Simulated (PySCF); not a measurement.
```xyz
18

Si   -0.0951    0.1817   -0.0613
C    -0.0571    0.1033    1.8227
C     0.4289   -0.9388    2.5075
H    -0.4466    0.9593    2.3888
H     0.8337   -1.8267    2.0073
H     0.4454   -0.9533    3.6029
Si    2.0956    0.2098   -0.8974
H     2.8272   -1.0163   -0.4478
H     2.8331    1.4146   -0.4048
H     2.0788    0.2334   -2.3935
Si   -1.2067    2.1081   -0.8011
H    -2.6211    2.1207   -0.3121
H    -1.2152    2.1415   -2.2963
H    -0.5194    3.3384   -0.2970
Si   -1.1830   -1.7009   -0.9375
H    -0.5033   -2.9517   -0.4746
H    -1.1400   -1.6643   -2.4327
H    -2.6114   -1.7420   -0.4954
```

Geometry: PBE0-D3(BJ)/def2-SVP.

Theory: CAM-B3LYP/def2-SVPD, SCF density, gas phase in PySCF 2.14.0.

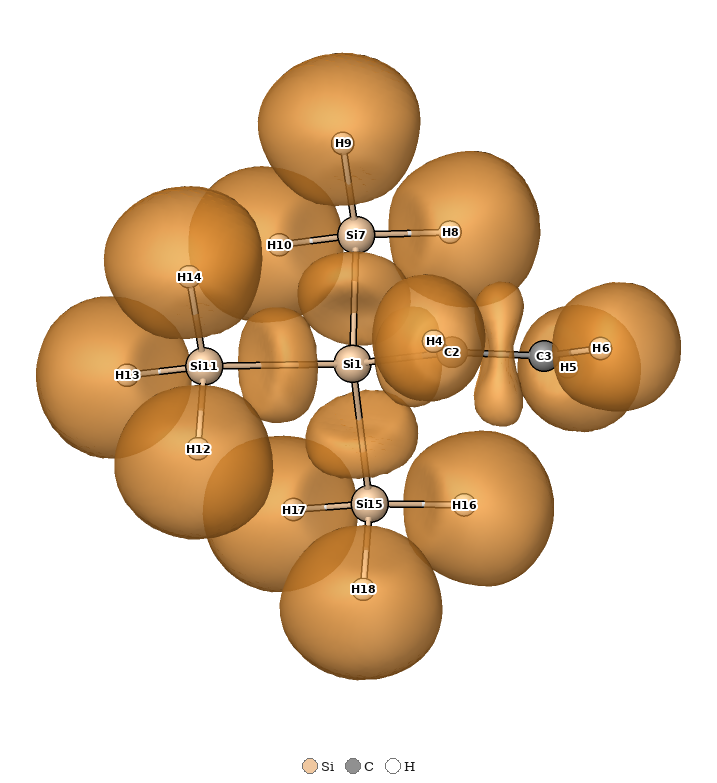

C2H12Si4 (Si(vinyl)(SiH3)3). Isosurface of the electron localisation function at 0.8 (orange), seen across its widest extent. Only the valence region is drawn (cores and ρ < 0.01 e/Å³ removed).

Question: What do the ELF domains correspond to?

Answer: At this value the surface marks out one region between bonded C–C atoms (shared pairs), one region between bonded C–Si atoms (shared pairs), three regions between bonded Si–Si atoms (shared pairs) and twelve regions around hydrogen nuclei. Along the contacts the grid gives the following. C–C (1.34 Å): the ELF peaks at about 0.95 between the atoms (a short, multiple covalent bond). C–Si (1.89 Å): the ELF peaks at about 0.95 between the atoms: a covalent bond.

The TDDFT CAM-B3LYP/def2-SVPD run behind this (18 atoms in its input) needed 2 min of wall time on one thread of Intel Xeon 6975P-C, with a peak memory of 1.4 GiB. The host was shared, so the time is rough.
